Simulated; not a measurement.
Input

```
crystal:
  periodic: [false, false, false]
  atoms:
    - {symbol: B, position_ang: [-0.105084, -0.749263, -0.993306]}
    - {symbol: Br, position_ang: [-0.565407, 1.496605, 2.867663]}
    - {symbol: F, position_ang: [0.456511, -1.084341, -2.143029]}
    - {symbol: F, position_ang: [-1.210445, -1.352555, -0.619731]}
    - {symbol: H, position_ang: [-0.240066, 0.897980, 1.611282]}
    - {symbol: O, position_ang: [0.428854, 0.198780, -0.190520]}
    - {symbol: H, position_ang: [1.235837, 0.592795, -0.532358]}
basis:
  gaussian: {orbitals: def2-TZVPP}
hamiltonian: {xc: pbe0, dispersion: d4}
output: {orbitals: {seedname: orbitals}}
```

Command:

```sh
dft run in.yaml --threads 4 --pin off --events-out ev --progress --plain --max-ram 9574MiB
```

The product side of a reaction path; geometry: PBE0-D4/def2-TZVP.

The calculation used RKS PBE0-D4/def2-TZVPP.

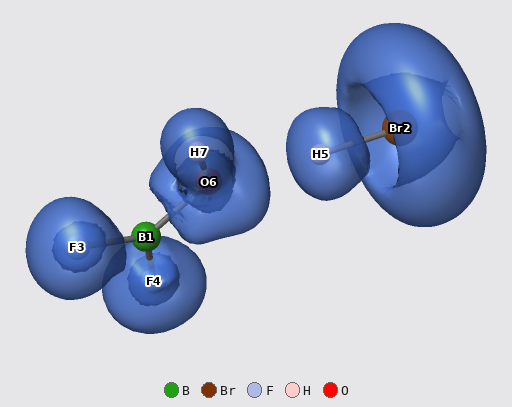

BF2HO···HBr. Isosurface of the ELF at 0.75 (blue), seen at an oblique angle. Core shells and regions of very low density are left out.

**Identify the bonds, lone pairs and shells in this picture.**

The surface consists of one region around a hydrogen nucleus, two regions on F in which the atom's valence shell and bonds are merged, one ring or bowl of non-bonding electrons around Br and one joined region spread over several atoms (H, O), in which their bonds and any lone pairs are merged.

Values along some short contacts:
O6···H5 (2.05 Å): the ELF dips to about 0.10 between them. B–F (1.31 Å): the ELF peaks at about 0.85 between the atoms: a shared but strongly polarised pair.

The PBE0-D4/def2-TZVPP run behind this (7 atoms in its input) took 2 s of wall time on 4 threads of Arm Neoverse V2. The host was shared, so the time is rough. The program was a development build.
